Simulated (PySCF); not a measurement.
**Geometry relaxation of CH5F2N**

CH5F2N, SMILES C=N.F.F, computed with PBE0-D3(BJ)/def2-SVPD geometry optimisation, gas phase (PySCF 2.14.0).

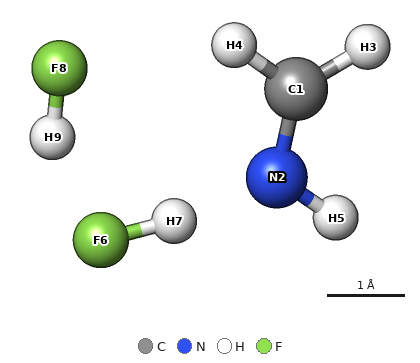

Figure 1. The starting structure (ball-and-stick view, seen at a tilt; atoms are numbered from 1 in the order of the input). Bond lengths as drawn: C–H 1.09 to 1.10 Å, C–N 1.23 Å, F–H 0.96 to 1.01 Å and H–N 1.02 Å.

Results in brief:

- outcome: converged
- total energy: −295.053566 hartree
- dipole moment: 5.71 D
- point group: C1
- hardware: 1 CPU thread, shared host
- wall time: 64 s
- peak memory: 0.55 GiB

The input:
```
{"job": {"xc": "PBE0", "basis": "def2-SVPD", "d3": "d3bj", "grid": 2, "kind": "geom", "shake": 0.01}, "charge": 0, "multiplicity": 1, "parts": [{"atoms": "0-4", "charge": 0, "multiplicity": 1}, {"atoms": "5-6", "charge": 0, "multiplicity": 1}, {"atoms": "7-8", "charge": 0, "multiplicity": 1}]}
C     -0.353112    -0.034838    -0.347057
N      0.163592    -0.397956     0.709836
H     -0.387664    -0.563065    -1.298801
H     -0.857827     0.944377    -0.349627
H      0.650771    -1.294395     0.687360
F     -0.056346     1.128313     2.646203
H      0.087890     0.456244     1.909131
F     -1.330429     2.720222     1.168242
H     -0.912124     2.330073     1.940400
```

The first line tells a small driver script what to run in PySCF; the rest is the geometry in Å.

Command:
```bash
OMP_NUM_THREADS=1 python <driver script> task.json out
```

What the program printed:
```
step   0  E = -295.04926544  max force = 0.043353
step   1  E = -295.05197066  max force = 0.008026
step   2  E = -295.05131232  max force = 0.011490
step   3  E = -295.05297863  max force = 0.005935
step   4  E = -295.05331292  max force = 0.002725
step   5  E = -295.05347478  max force = 0.002431
step   6  E = -295.05347984  max force = 0.002055
step   7  E = -295.05353948  max force = 0.000545
step   8  E = -295.05354406  max force = 0.000850
step   9  E = -295.05355973  max force = 0.000319
step  10  E = -295.05356627  max force = 0.000165
optimisation converged
```

Trajectory as extended XYZ (Å, eV, eV/Å), 11 frames, from step=0 to step=10:
```
9
Properties=species:S:1:pos:R:3:forces:R:3 step=0 energy=-8028.69946
C    -0.3531   -0.0348   -0.3471   -1.6361   1.7837  -2.0864
N     0.1636   -0.3980    0.7098    1.4869  -1.1907   2.2293
H    -0.3877   -0.5631   -1.2988    0.2882  -0.5328  -0.1541
H    -0.8578    0.9444   -0.3496   -0.0253  -0.0338   0.0189
H     0.6508   -1.2944    0.6874   -0.0880  -0.0373   0.0139
F    -0.0563    1.1283    2.6462    0.0344   0.0510   0.1678
H     0.0879    0.4562    1.9091   -0.0997   0.0921  -0.0516
F    -1.3304    2.7202    1.1682    0.2675  -0.1616   0.7192
H    -0.9121    2.3301    1.9404   -0.2279   0.0295  -0.8569
9
Properties=species:S:1:pos:R:3:forces:R:3 step=1 energy=-8028.77307
C    -0.4136    0.0563   -0.3636    0.1300  -0.2262  -0.0805
N     0.1458   -0.3647    0.6921   -0.0752   0.1018   0.0125
H    -0.4075   -0.5241   -1.2971   -0.0508   0.0619   0.0017
H    -0.9131    1.0289   -0.3485   -0.0787   0.1238   0.0118
H     0.5914   -1.2754    0.6110    0.0405  -0.0672  -0.0014
F     0.0219    1.1414    2.6368   -0.0147  -0.0879  -0.2487
H     0.1143    0.4575    1.8892    0.0664   0.0179   0.1466
F    -1.4194    2.7646    1.3648    0.0484  -0.1128  -0.2546
H    -0.8426    2.1644    1.8160   -0.0660   0.1887   0.4127
9
Properties=species:S:1:pos:R:3:forces:R:3 step=2 energy=-8028.75515
C    -0.4145    0.0471   -0.3812   -0.1338   0.2297   0.1312
N     0.1374   -0.3650    0.6819    0.2117  -0.3734  -0.0667
H    -0.4270   -0.5141   -1.3249    0.0797  -0.1039   0.0504
H    -0.9187    1.0220   -0.3540    0.0146   0.0185   0.0172
H     0.5907   -1.2750    0.6145   -0.0127  -0.0469  -0.1019
F     0.0070    1.1544    2.5815    0.2438  -0.1051   0.5909
H     0.1504    0.4157    1.9025   -0.3208   0.3800  -0.3350
F    -1.3743    2.6905    1.2726   -0.1569   0.2281   0.0137
H    -0.8949    2.2698    1.9734    0.0745  -0.2271  -0.2997
9
Properties=species:S:1:pos:R:3:forces:R:3 step=3 energy=-8028.80050
C    -0.4108    0.0457   -0.3686   -0.0100  -0.1182  -0.0835
N     0.1544   -0.4008    0.6739   -0.0972   0.3052   0.0921
H    -0.4211   -0.5188   -1.3103   -0.0308   0.0374  -0.0551
H    -0.9124    1.0235   -0.3305    0.0592  -0.0574   0.0478
H     0.5976   -1.3121    0.5729    0.0038  -0.0043   0.0099
F     0.0380    1.1299    2.6352   -0.0609  -0.0520  -0.1571
H     0.1136    0.4671    1.8719    0.0865  -0.0284   0.2051
F    -1.3824    2.7040    1.2698    0.0244  -0.0072   0.1338
H    -0.8969    2.2604    1.9527    0.0250  -0.0752  -0.1931
9
Properties=species:S:1:pos:R:3:forces:R:3 step=4 energy=-8028.80959
C    -0.4173    0.0493   -0.3739   -0.0297   0.1401   0.0332
N     0.1436   -0.3630    0.6844    0.0393  -0.1375  -0.0896
H    -0.4270   -0.5134   -1.3178    0.0264  -0.0503   0.0614
H    -0.9158    1.0257   -0.3429   -0.0458   0.0404  -0.0373
H     0.5925   -1.2746    0.6058    0.0129  -0.0113   0.0065
F     0.0286    1.1308    2.6421   -0.0314   0.0321  -0.0583
H     0.1242    0.4580    1.8920   -0.0101   0.0211   0.0228
F    -1.4004    2.7327    1.3052    0.0315  -0.0606  -0.0722
H    -0.8674    2.2054    1.8829    0.0068   0.0260   0.1335
9
Properties=species:S:1:pos:R:3:forces:R:3 step=5 energy=-8028.81400
C    -0.4204    0.0585   -0.3719    0.0438  -0.1005  -0.0456
N     0.1478   -0.3699    0.6762   -0.0043   0.0614   0.1250
H    -0.4237   -0.5183   -1.3068   -0.0469   0.0513  -0.0336
H    -0.9229    1.0339   -0.3434    0.0050   0.0012   0.0194
H     0.5927   -1.2825    0.5854   -0.0043   0.0199  -0.0135
F     0.0193    1.1430    2.6338    0.0266  -0.0661  -0.0038
H     0.1232    0.4591    1.8959   -0.0149   0.0360  -0.0221
F    -1.3880    2.7134    1.2930   -0.0380   0.0298  -0.0811
H    -0.8686    2.2123    1.9059    0.0331  -0.0331   0.0553
9
Properties=species:S:1:pos:R:3:forces:R:3 step=6 energy=-8028.81414
C    -0.4192    0.0580   -0.3668   -0.0469   0.0495   0.0026
N     0.1473   -0.3654    0.6848    0.0003  -0.0242  -0.1057
H    -0.4336   -0.5072   -1.3086    0.0202  -0.0230   0.0185
H    -0.9219    1.0336   -0.3323    0.0076  -0.0035   0.0053
H     0.5956   -1.2764    0.5951    0.0022   0.0054   0.0190
F     0.0244    1.1316    2.6361   -0.0237   0.0930   0.0931
H     0.1186    0.4657    1.8817    0.0234  -0.0638   0.0009
F    -1.3791    2.6985    1.2748   -0.0042   0.0112   0.0198
H    -0.8758    2.2237    1.9230    0.0211  -0.0446  -0.0536
9
Properties=species:S:1:pos:R:3:forces:R:3 step=7 energy=-8028.81576
C    -0.4222    0.0594   -0.3711   -0.0167   0.0280   0.0091
N     0.1466   -0.3638    0.6791    0.0050   0.0086   0.0061
H    -0.4352   -0.5075   -1.3118    0.0065  -0.0123   0.0067
H    -0.9242    1.0350   -0.3359   -0.0031   0.0017  -0.0020
H     0.5954   -1.2746    0.5915   -0.0006   0.0006  -0.0048
F     0.0225    1.1362    2.6420   -0.0043  -0.0057  -0.0030
H     0.1211    0.4647    1.8917    0.0012  -0.0004   0.0045
F    -1.3811    2.7021    1.2783    0.0050  -0.0080  -0.0017
H    -0.8712    2.2142    1.9117    0.0072  -0.0125  -0.0148
9
Properties=species:S:1:pos:R:3:forces:R:3 step=8 energy=-8028.81588
C    -0.4262    0.0675   -0.3664    0.0160  -0.0376  -0.0241
N     0.1458   -0.3545    0.6825    0.0016  -0.0091   0.0018
H    -0.4345   -0.5073   -1.3025   -0.0208   0.0245  -0.0084
H    -0.9305    1.0419   -0.3358   -0.0010   0.0021   0.0094
H     0.5940   -1.2654    0.5921    0.0011   0.0102   0.0022
F     0.0202    1.1347    2.6433   -0.0061   0.0365   0.0437
H     0.1217    0.4638    1.8927    0.0013  -0.0154  -0.0217
F    -1.3797    2.6994    1.2773    0.0021  -0.0061  -0.0235
H    -0.8663    2.2057    1.9033    0.0059  -0.0052   0.0206
9
Properties=species:S:1:pos:R:3:forces:R:3 step=9 energy=-8028.81631
C    -0.4281    0.0687   -0.3671    0.0011  -0.0039  -0.0065
N     0.1462   -0.3533    0.6807   -0.0004   0.0014   0.0080
H    -0.4406   -0.5022   -1.3055   -0.0057   0.0055   0.0001
H    -0.9326    1.0428   -0.3322   -0.0022   0.0012   0.0030
H     0.5955   -1.2635    0.5899    0.0029   0.0031   0.0000
F     0.0187    1.1361    2.6474    0.0014   0.0017   0.0109
H     0.1212    0.4666    1.8951    0.0003  -0.0057  -0.0080
F    -1.3753    2.6929    1.2714   -0.0004  -0.0013  -0.0164
H    -0.8654    2.2038    1.9042    0.0030  -0.0022   0.0089
9
Properties=species:S:1:pos:R:3:forces:R:3 step=10 energy=-8028.81649
C    -0.4323    0.0732   -0.3657   -0.0014   0.0051   0.0041
N     0.1457   -0.3482    0.6804    0.0010   0.0024   0.0072
H    -0.4474   -0.4962   -1.3049    0.0018  -0.0019   0.0006
H    -0.9383    1.0465   -0.3278   -0.0030  -0.0017   0.0011
H     0.5977   -1.2570    0.5883   -0.0005   0.0006  -0.0034
F     0.0183    1.1348    2.6532   -0.0021  -0.0053  -0.0052
H     0.1212    0.4679    1.8978   -0.0006   0.0034  -0.0020
F    -1.3697    2.6850    1.2619    0.0071  -0.0062   0.0059
H    -0.8646    2.2014    1.9035   -0.0023   0.0036  -0.0085
```

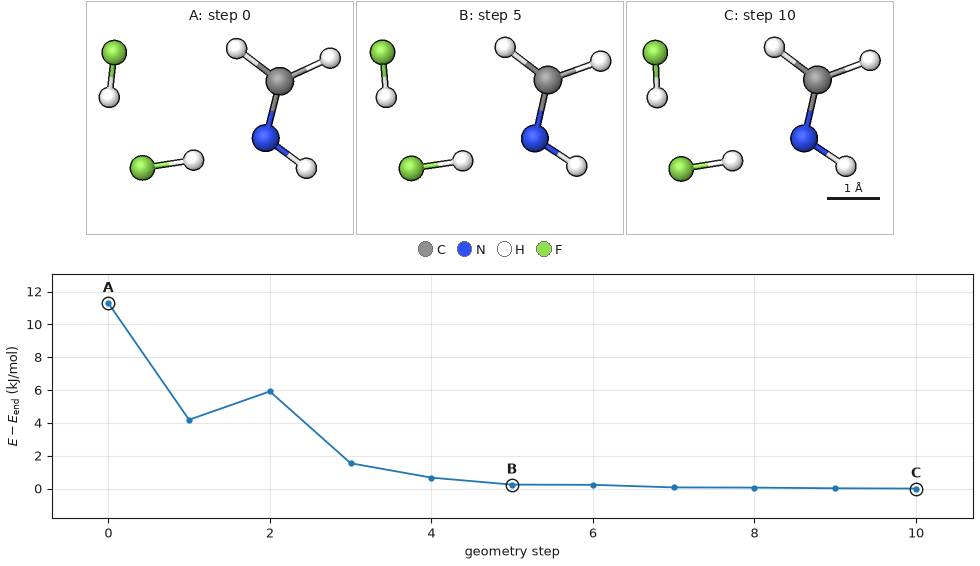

Figure 2. Frames of the relaxation (ball-and-stick view, seen at a tilt) above the curves, on which the letters mark them (steps are counted from 0).

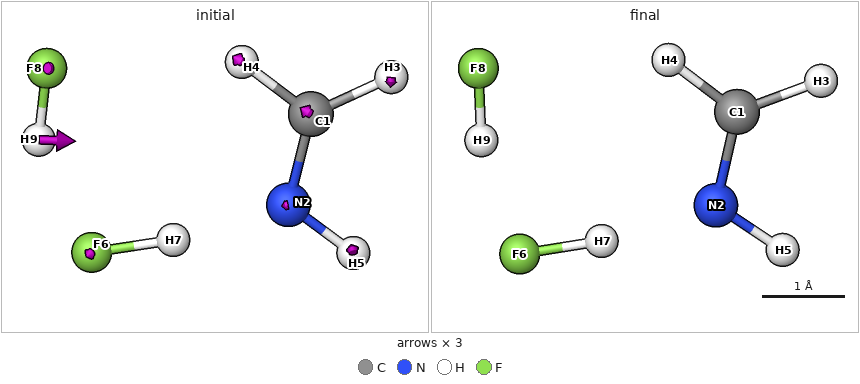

Figure 3. Before (left) and after (right) the relaxation, at one scale (ball-and-stick view, seen at a tilt). The pink arrows give the displacements, magnified 3 times. The energy falls by 11.3 kJ/mol in 10 geometry steps. The largest force component goes from 2.2 to 0.0085 eV/Å. The atom that moves furthest after the best rigid fit is H9 (0.15 Å). Largest moves by element: H 0.15 Å, C 0.06 Å, F 0.04 Å, N 0.03 Å. Distances before and after: C1–N2 1.231 → 1.267 Å, F8–H9 0.961 → 0.949 Å, C1–H3 1.089 → 1.098 Å, F6–H7 1.008 → 1.013 Å. Among the angles that change: N2–C1–H3 128.3° → 122.7°, H3–C1–H4 114.5° → 118.9°. (Atoms are counted from 1 in the order of the input.)

Hardware: one thread of Arm Neoverse V1. The machine was shared with other jobs.
